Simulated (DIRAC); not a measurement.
# PBE0/dyall-cv2z (sfX2C, uncontracted yes) run of NS+

Wanted: a point of an energy scan of NS+. 

The calculation is run with DIRAC 26.1 (patched).

15 further runs of the same task are left out: 15 set aside as unsound or not needed.

**1. The system as given**

The species is NS+ (2 atoms), meant as a singlet with charge +1.

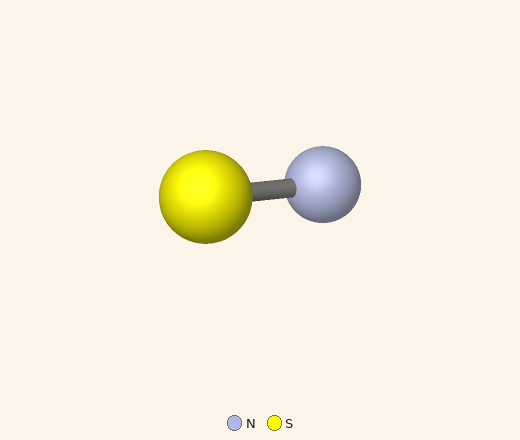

The structure, seen from a chosen angle (nitrogen light blue, sulfur yellow).

**2. A point of an energy scan at PBE0/dyall-cv2z (sfX2C, uncontracted yes)**

Input file NS.xyz:

```xyz
2
geometry
N       0.00000000      0.00000000      0.00000000
S       0.00000000      0.00000000      1.46154877
```

Input file job.inp:

```
# scan
**DIRAC
.TITLE
 NS sfX2C PBE0
.WAVE FUNCTION
**HAMILTONIAN
.X2C
.SPINFREE
.DFT
PBE0
**INTEGRALS
*READIN
.UNCONTRACT
**WAVE FUNCTION
.SCF
**MOLECULE
*BASIS
.DEFAULT
dyall.cv2z
*CHARGE
.CHARGE
 1
**END OF INPUT
```

Command:

```bash
pam --inp=job.inp --mol=NS.xyz --noarch --mw=122 --aw=276
```

Output:

```text
SCF - CYCLE
                                   -----------

* Convergence on norm of error vector (gradient).
  Desired convergence:1.000D-07
  Allowed convergence:1.000D-06

* ERGVAL - convergence in total energy
* FCKVAL - convergence in maximum change in total Fock matrix
* EVCVAL - convergence in error vector (gradient)
--------------------------------------------------------------------------------------------------------------------------------
           Energy               ERGVAL    FCKVAL    EVCVAL      Conv.acc    CPU          Integrals
--------------------------------------------------------------------------------------------------------------------------------
It.    1    -224.6885171950      0.00D+00  0.00D+00  0.00D+00               0.01129501s   Atom. scrpot
It.    2    -452.9961443806      2.28D+02 -4.13D+00  3.01D+00               0.17600000s   LL
It.    3    -450.8005068875     -2.20D+00 -2.04D+00  2.89D+00   DIIS   2    0.10300000s   LL
It.    4    -451.7797096367      9.79D-01  2.67D+00  2.63D+00   DIIS   3    0.10300000s   LL
It.    5    -453.4124336156      1.63D+00 -1.14D+00  4.84D-01   DIIS   4    0.10200000s   LL
It.    6    -453.4676530979      5.52D-02  1.07D-01  1.68D-01   DIIS   5    0.10200000s   LL
It.    7    -453.4728017156      5.15D-03 -5.90D-02  2.20D-02   DIIS   6    0.10200000s   LL
It.    8    -453.4728587749      5.71D-05 -5.63D-03  1.23D-02   DIIS   7    0.10100000s   LL
It.    9    -453.4728912146      3.24D-05  4.03D-03  3.61D-03   DIIS   8    0.10200000s   LL
It.   10    -453.4728944146      3.20D-06 -1.67D-03  2.22D-04   DIIS   9    0.10100000s   LL
It.   11    -453.4728944198      5.24D-09 -1.88D-05  8.04D-05   DIIS   9    0.10100000s   LL
It.   12    -453.4728944212      1.39D-09 -2.57D-05  1.86D-05   DIIS   9    0.10000000s   LL
It.   13    -453.4728944213      8.41D-11 -7.39D-06  2.25D-06   DIIS   9    0.10100000s   LL
It.   14    -453.4728944213      4.95D-12 -8.91D-07  1.26D-07   DIIS   9    0.09900000s   LL
It.   15    -453.4728944213     -5.68D-13  4.72D-08  4.51D-09   DIIS   9    0.09700000s   LL
--------------------------------------------------------------------------------------------------------------------------------
* Convergence after   15 iterations.
      No 2-ints    :    0.01100000s
      LL           :    0.10642857s

                                   TOTAL ENERGY
                                   ------------

   Charge of molecule : 1

   Electronic energy                        :    -494.02429359283536

   Other contributions to the total energy
   Nuclear repulsion energy                 :      40.55139917152952

   Sum of all contributions to the energy
   Total energy                             :    -453.47289442130585

                                   Eigenvalues
                                   -----------

* Boson symmetry A1
  * Closed shell, f = 1.0000
   -89.75279698669  ( 2)      -14.84644010774  ( 2)       -8.50166944585  ( 2)       -6.38672324278  ( 2)       -1.33092413861  ( 2)
    -0.95152626073  ( 2)       -0.72779698068  ( 2)
  * Virtual eigenvalues, f = 0.0000
    -0.23720744043  ( 2)        0.05745167118  ( 2)        0.13597851547  ( 2)        0.13779688544  ( 2)        0.21301795812  ( 2)
     0.49574656026  ( 2)        0.66079008909  ( 2)        1.38115463434  ( 2)        1.43400605496  ( 2)        2.33937208477  ( 2)
     2.81062341697  ( 2)        2.92015899236  ( 2)        3.26989870452  ( 2)        3.78274090056  ( 2)        6.12220798198  ( 2)
     7.63479039078  ( 2)       15.49271185046  ( 2)       16.52960968727  ( 2)       16.68847483659  ( 2)       17.14036057865  ( 2)
    24.13265256205  ( 2)       54.02477150130  ( 2)       63.43358791212  ( 2)       63.48788892073  ( 2)      112.55549393220  ( 2)
   231.68898010295  ( 2)      232.72283561738  ( 2)      234.02164263119  ( 2)      801.04161184666  ( 2)      854.06225980618  ( 2)
  1028.66604552935  ( 2)     2590.94175108940  ( 2)     3431.26853533117  ( 2)     8203.12478475046  ( 2)    15698.99375879059  ( 2)
 25333.80460148935  ( 2)    81819.49909497348  ( 2)

* Boson symmetry B1
  * Closed shell, f = 1.0000
    -6.38804658153  ( 2)       -0.73839400880  ( 2)
  * Virtual eigenvalues, f = 0.0000
    -0.44503097222  ( 2)        0.07479197486  ( 2)        0.16090587565  ( 2)        0.26825063175  ( 2)        1.40473341687  ( 2)
     1.66402171452  ( 2)        2.93766189901  ( 2)        3.47908889754  ( 2)        6.09754394378  ( 2)       16.58815630605  ( 2)
    16.91181781590  ( 2)       24.07600374188  ( 2)       63.26900213084  ( 2)      112.50750438234  ( 2)      233.88289961411  ( 2)
  1028.58490673290  ( 2)

* Boson symmetry B2
  * Closed shell, f = 1.0000
    -6.38804658153  ( 2)       -0.73839400880  ( 2)
  * Virtual eigenvalues, f = 0.0000
    -0.44503097222  ( 2)        0.07479197486  ( 2)        0.16090587566  ( 2)        0.26825063175  ( 2)        1.40473341687  ( 2)
     1.66402171452  ( 2)        2.93766189901  ( 2)        3.47908889754  ( 2)        6.09754394378  ( 2)       16.58815630605  ( 2)
    16.91181781590  ( 2)       24.07600374188  ( 2)       63.26900213084  ( 2)      112.50750438234  ( 2)      233.88289961411  ( 2)
  1028.58490673291  ( 2)

* Boson symmetry A2
  * Virtual eigenvalues, f = 0.0000
     0.13597851760  ( 2)        1.43400586013  ( 2)        2.81062336564  ( 2)       16.52960965079  ( 2)

* Occupation in fermion symmetry E1
  * Inactive orbitals
      A1   A1   A1   B2   B1   A1   A1   A1   B2   B1   A1
  * Virtual orbitals
      B2   B1   A1   A1   B1   B2   A1   A2   A1   B1   B2   A1   B1   B2   A1   A1   A1   B2
      B1   A2   A1   B1   B2   A1   A2   A1   A1   B2   B1   A1   B2   B1   A1   B1   B2   A1
      A1   A1   A2   A1   B2   B1   A1   B1   B2   A1   B1   B2   A1   A1   B1   B2   A1   A1
      B2   B1   A1   A1   A1   B1   B2   A1   A1   A1   B1   B2   A1   A1   A1   A1   A1   A1
      A1

* Occupation of subblocks
                       E1 :  A1   B1   B2   A2
  closed shells (f=1.0000):    7    2    2    0
 virtual shells (f=0.0000):   37   16   16    4
tot.num. of pos.erg shells:   44   18   18    4

* HOMO - LUMO gap:

    E(LUMO) :    -0.44503097 au (symmetry B2 )
  - E(HOMO) :    -0.72779698 au (symmetry A1 )
  ------------------------------------------
    gap     :     0.28276601 au

 * Closing HDF5 checkpoint file
    - Checkpoint file contains all required data, can be used for restarts
    - Checkpoint file closed

*****************************************************
********** E N D   of   D I R A C  output  **********
*****************************************************

>>>> Total WALL time used in DIRAC: 2s
```

Run time: 1.7 s. Hardware: 1 thread of Arm Neoverse V2, shared host; peak memory 0.074 GiB.

**3. What came out**

Level: PBE0/dyall-cv2z (sfX2C, uncontracted yes).

```
     quantity          value
 total energy  -453.47289 Eh
  HOMO energy      -19.80 eV
  LUMO energy      -12.11 eV
HOMO–LUMO gap        7.69 eV
```
